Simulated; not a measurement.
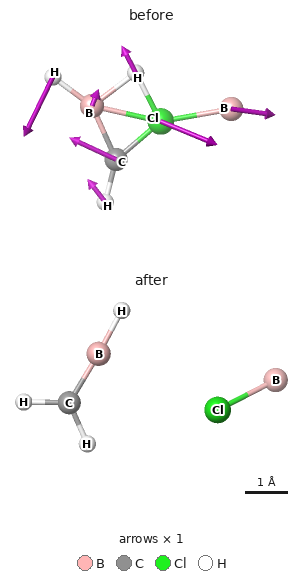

The structure of CH$_{3}$B$_{2}$Cl before (top) and after (bottom) a relaxation, at one scale. The purple arrows give the displacements, at their true length.

Style: ball-and-stick. Shown face on.



Computed with RKS PBE-D4/def2-SVP. Settings: force threshold 0.03 eV/Å; at most 250 steps.

> Summarise the run.

The energy falls by 1170.9 kJ/mol in 34 accepted moves (41 points after the start). The largest force component goes from 28 to 0.024 eV/Å. The line search rejected the trial steps at points 16, 24, 26, 32, 33, 35, 39 of the run, counted from 0. The forces were under the threshold at step 28 (counted from 0), but the run went on from there. An H atom moves most after the best rigid fit: 1.63 Å. By element the largest moves are H 1.63 Å, Cl 1.55 Å, C 1.26 Å, B 1.12 Å. Among the contacts that change: C–Cl 1.429 → 3.641 Å, Cl–H 1.335 → 3.366 Å, B–Cl 1.714 → 3.216 Å, C–H 2.539 → 1.106 Å. New bonds form, among them: C–H (2.54 → 1.11 Å). Bonds break, among them: B–Cl (1.71 → 3.22 Å), B–H (1.19 → 2.17 Å), Cl–H (1.33 → 3.37 Å), C–Cl (1.43 → 3.64 Å). Among the angles between lasting bonds that change: C–B–H 103.1° → 177.1°, B–C–H 141.8° → 125.5°. Cost: 29 s on 2 threads of Intel Xeon Platinum 8488C (shared host).
